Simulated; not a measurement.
# GaH4NO···HF: what the fields show

The calculation's input:

```
crystal:
  periodic: [false, false, false]
  atoms:
    - { symbol: Ga, position_ang: [0.0, 0.0, 0.0] }
    - { symbol: H, position_ang: [0.0, 0.0, 1.92] }
    - { symbol: O, position_ang: [1.5501, 0.0, -0.895] }
    - { symbol: H, position_ang: [1.85, -0.9519, -1.0499] }
    - { symbol: "N", position_ang: [-1.6714, 0.0, -0.965] }
    - { symbol: H, position_ang: [-2.3403, -0.8164, -0.8664] }
    - { symbol: H, position_ang: [-1.9204, 0.8164, -1.5936] }
    - { symbol: F, position_ang: [-0.2501, 1.8814, 0.6306] }
    - { symbol: H, position_ang: [-0.134, 1.0079, 1.7717] }
basis:
  gaussian: { orbitals: def2-SVP }
hamiltonian:
  xc: pbe0
  dispersion: d4
relax:
  f_tol: 0.15
  max_steps: 25
  restrain:
    - { distance: [0, 7], at: 2.9, k: 30.0 }
    - { distance: [8, 1], at: 1.86, k: 30.0 }
    - { distance: [0, 1], at: 1.57, k: 30.0 }
    - { distance: [8, 7], at: 0.92, k: 30.0 }
output:
  orbitals: {}
```

Command:

```sh
dft run input.yaml --threads 2 --pin off --max-ram 3072MiB --backend cpu --events-out ev --progress --plain --runs-dir out
```

The fields are those of the run's last geometry, not of the input's.

These are results of RKS PBE0-D4/def2-SVP, not measurements.

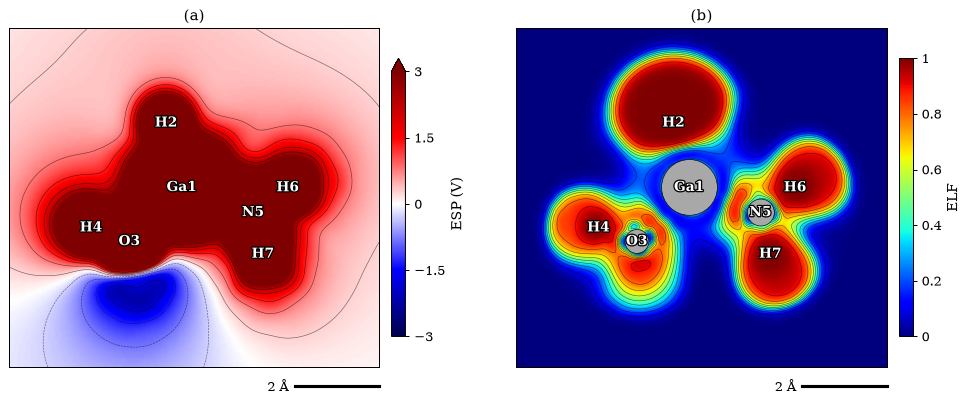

Figure 1. (a) molecular electrostatic potential; (b) electron localisation function on the plane of atoms Ga1, O3 and H4. Grey discs cover the atomic cores in the ELF map.

What do the fields say about this system?

Answer. The section cuts through Ga, H, O and N sites.
Ga–O (1.78 Å): the ELF peaks at about 0.85 in the valence shell of O, 0.6 Å from its nucleus, and is about 0.20 at the midpoint.
Ga–N (1.80 Å): the ELF peaks at about 0.85 in the valence shell of N, 0.6 Å from its nucleus, and is about 0.35 at the midpoint.
O–H (0.96 Å): the ELF climbs to about 1 towards the hydrogen, as it does in any bond to H: an ordinary covalent bond to hydrogen.
N–H (1.01 Å): the ELF climbs to about 1 towards the hydrogen: an ordinary covalent bond to hydrogen.
Ga–H (1.57 Å): the ELF climbs to about 1 towards the hydrogen.
The ELF also peaks beside O3, away from the bonds: lone-pair regions.
Outside the dense part of the complex the potential is most negative (−2.2 V) near O3.

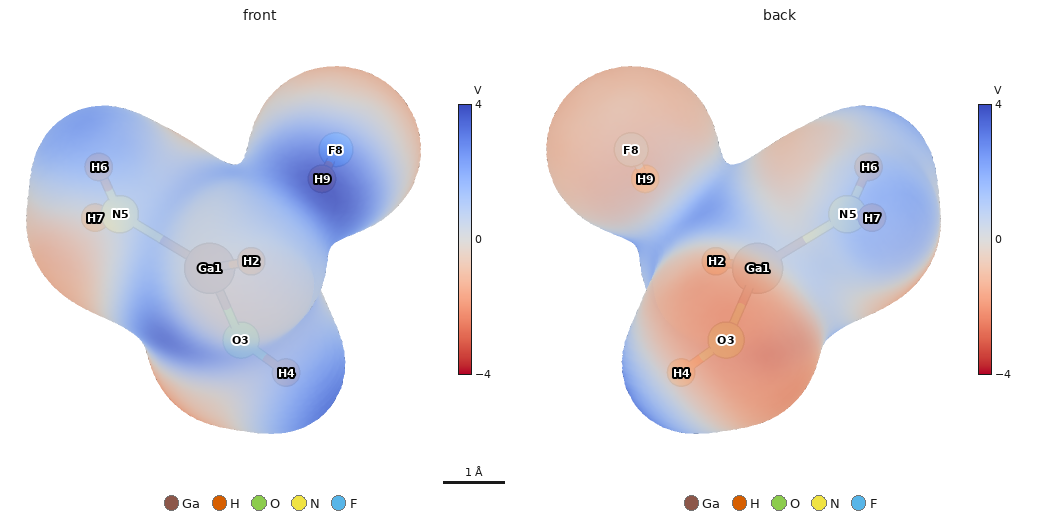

Figure 2. The electrostatic potential painted on the density surface at 0.004 e/bohr³, seen from the front and from behind; red is negative and blue positive.

Where is the surface potential most negative and most positive?

Answer. The most negative region (about −2.1 V) lies over O3, the most positive (about +3.5 V) over H9. O3 is a likely acceptor of a hydrogen bond.

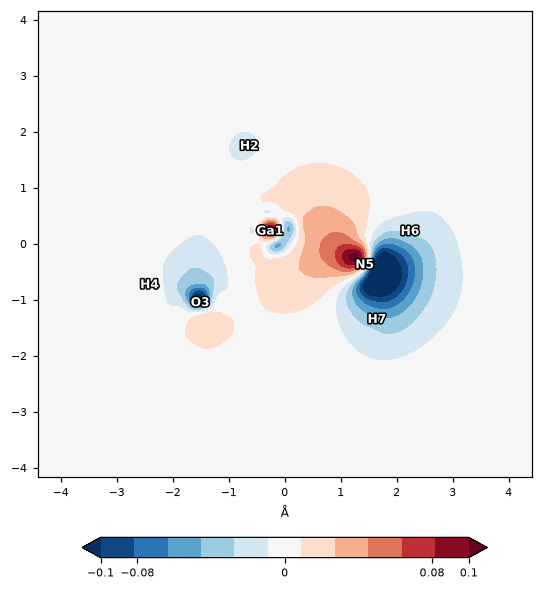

Figure 3. The HOMO on the plane of atoms O3, Ga1 and N5 (values in Å⁻³ᐟ²; the overall sign is arbitrary).

Where does this orbital lie, and at what energy?

Answer. By Hirshfeld shares it lies mainly on N5 (about 70 %), Ga1 (about 10 %) and O3 (about 10 %); largely a lone pair of N5. Its energy is −7.18 eV.

Run time: the PBE0-D4/def2-SVP relaxation behind this (9 atoms in its input) took 84 s on 2 threads of Intel Xeon at 2.5 GHz (Skylake/Cascade Lake), with a peak memory of 0.23 GiB. The host was shared, so the time is rough. The program was a development build.
